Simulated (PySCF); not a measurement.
**C4H11FN2Si: density, localisation and related maps**

```xyz
19

F     2.3878    1.1810    1.1293
C     2.5504    0.1614    0.2216
C     1.3543   -0.7781    0.2214
C     0.1042   -0.1743   -0.4282
C    -0.4438    1.0313    0.3419
N    -1.8447    1.1308   -0.0065
Si   -2.5261   -0.4087   -0.3534
N    -0.9713   -1.1431   -0.4422
H     3.4648   -0.3643    0.5169
H     2.6907    0.6337   -0.7564
H     1.1188   -1.0619    1.2485
H     1.6364   -1.6799   -0.3264
H     0.3596    0.1445   -1.4531
H    -0.3001    0.8738    1.4187
H     0.0813    1.9484    0.0605
H    -2.3308    1.8602    0.4868
H    -3.2704   -1.1155    0.6937
H    -3.2984   -0.2670   -1.5906
H    -0.7726   -1.9631   -0.9900
```

Geometry: GFN2-xTB.

Theory: PBE0/pcSseg-1, SCF density, gas phase, non-relativistic in PySCF 2.14.0.

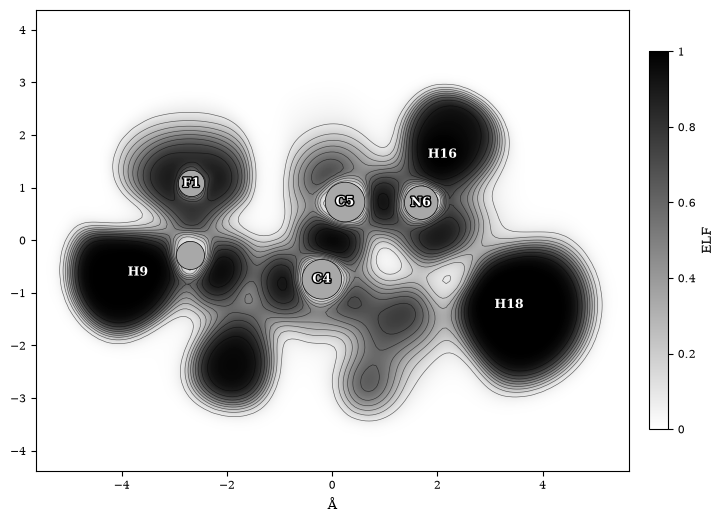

Figure 1. ELF on the plane of atoms C4, C5 and N6. Grey discs cover the atomic cores.

### What do the fields say about this system?

The section cuts through F, C, N and H sites. C–N (1.45 Å): the ELF peaks at about 0.90 between the atoms; a shared electron pair. C–C (1.53 Å): the ELF peaks at about 0.95 between the atoms; a shared electron pair. N–H (1.01 Å): the ELF climbs to about 1 towards the hydrogen, as it does in any bond to H (a covalent bond by its length). The ELF also peaks beside F1, away from the bonds: lone-pair regions.

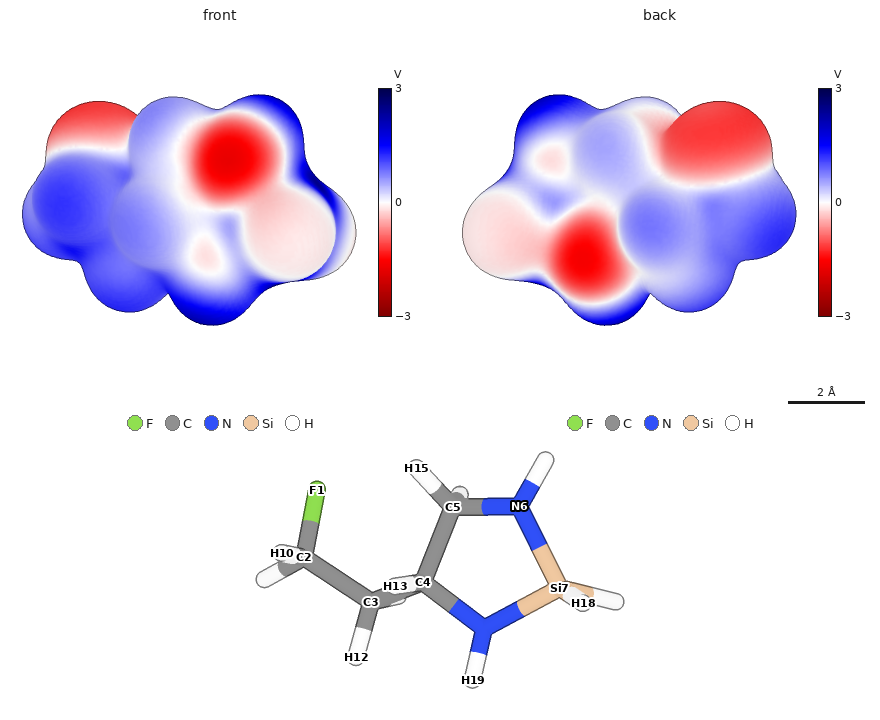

Figure 2. The molecular electrostatic potential painted on the density surface at 0.004 e/bohr³, seen from the front and from behind; red is negative and blue positive. The bare structure is drawn below in the same view.

### Which sites attract a positive test charge, and which a negative one?

A positive charge is drawn to the negative regions and a negative charge to the positive ones. The most negative region (about −1.7 V) lies over N6, the most positive (about +2.2 V) over Si7. N6 is a likely acceptor of a hydrogen bond.

The PBE0/pcSseg-1 NMR shielding run behind this (19 atoms in its input) needed 45 s of wall time on one thread of Arm Neoverse V1, with a peak memory of 0.92 GiB. The host was shared with other jobs.
